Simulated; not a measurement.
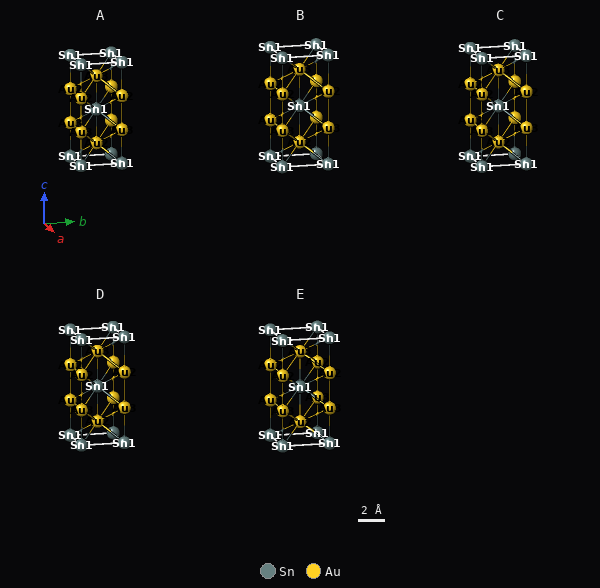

5 geometries from one relaxation of a crystal of SnAu2 (a generated structure, set up in I4/mmm) (coarse preliminary run), in shuffled order. Style: ball-and-stick. Shown: the conventional cell (2 times the calculation's cell), slightly off an axis. Lengths and directions refer to the drawn axes.

Theory: DFT PBE, scalar-relativistic, plane waves, PAW. (plane-wave cutoff 420 eV; k-point mesh 8 × 8 × 8; occupations gaussian; smearing width 0.1 eV; no spin polarisation; cell and atoms relaxed; force threshold 0.05 eV/Å; at most 80 steps)

Put them in the order of the run, from the start to the converged end.

A, D, C, B, E. They are steps 0, 1, 2, 4, 10, at +2.572 eV per cell of the calculation, +0.714 eV per cell of the calculation, +0.187 eV per cell of the calculation, +61.4 meV per cell of the calculation relative to the last. The largest moves relative to the cell, 0.005 Å, are those of Au2 and Au3. Au3 goes along +c. Sn stays in place. The drawn cell changes as follows: a = b 3.317 → 3.812 Å (+14.9 %), c 8.151 → 8.511 Å (+4.4 %); the volume changes by +37.8 %. Near-neighbour distances that change, for instance: Au2–Au3 2.705 → 3.045 Å, Sn1–Au2 2.713 → 3.046 Å, Sn1–Au2 (another image) 2.712 → 2.836 Å, Au2–Au3 (another image) 2.728 → 2.838 Å. The space group stays I4/mmm (No. 139). The energy falls by 2.572 eV per cell of the calculation in 8 accepted moves (10 points after the start). The largest force component goes from 0.039 to 0.012 eV/Å. The pressure goes from 69.12 to 0.25 GPa. The SCF was repeated twice at an unchanged geometry on a basis and grid sized afresh for the cell, which shifted the energy by 38.3 meV per cell of the calculation at most.

Run time: the PBE cell relaxation behind this (3 atoms in its input) took 31 s (wall time) on 2 threads of Intel Xeon Platinum 8259CL (Skylake/Cascade Lake), with a peak memory of 0.48 GiB. Command: `dft run input.yaml --threads 2 --pin off --max-ram 6144MiB --backend cpu --events-out ev --progress --plain --runs-dir out`. The host was shared, and the program was a development build.
